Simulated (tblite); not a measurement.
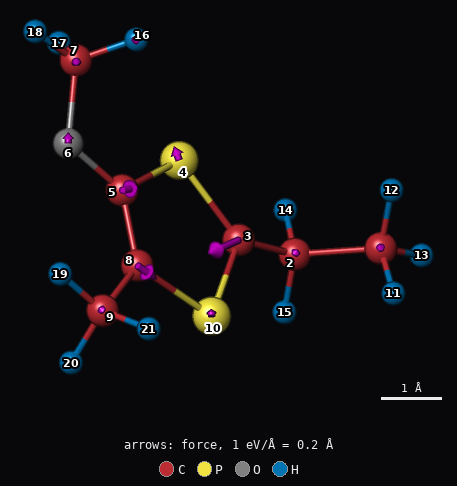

Starting geometry of C7H11OP2 (charge −1) with the computed forces as purple arrows. The picture is a ball-and-stick view, seen from a free direction.

Method: GFN2-xTB geometry optimisation, gas phase in tblite 0.8.0. 

### Is this structure relaxed? If not, where do the atoms go?

It isn't relaxed: the largest force vector, on a C atom, is 4.78 eV/Å. The final displacements have little in common with the starting forces (cosine between the two patterns 0.20). After 150 geometry steps the energy has fallen by 1.389 eV. An H atom moves most after the best rigid fit: 0.99 Å. Largest moves by element: H 0.99 Å, O 0.43 Å, C 0.29 Å, P 0.28 Å. Near-neighbour distances that change, for instance: C–P 1.882 → 1.734 Å, C–P 1.900 → 1.759 Å, C–O 1.424 → 1.391 Å, C–C 1.344 → 1.375 Å. Bond angles that change, for instance: P–C–P 100.8° → 117.7°, C–P–C 108.8° → 93.5°, C–C–P 135.0° → 120.9°. Among other motions, torsion angles change about C–C by about 60°, C–O by about 20°.

Timing: the GFN2-xTB geometry optimisation behind this (21 atoms in its input) took 1.2 s of wall time on one thread of Arm Neoverse V2, with a peak memory of 0.18 GiB. The host was shared with other jobs, which can slow a run.
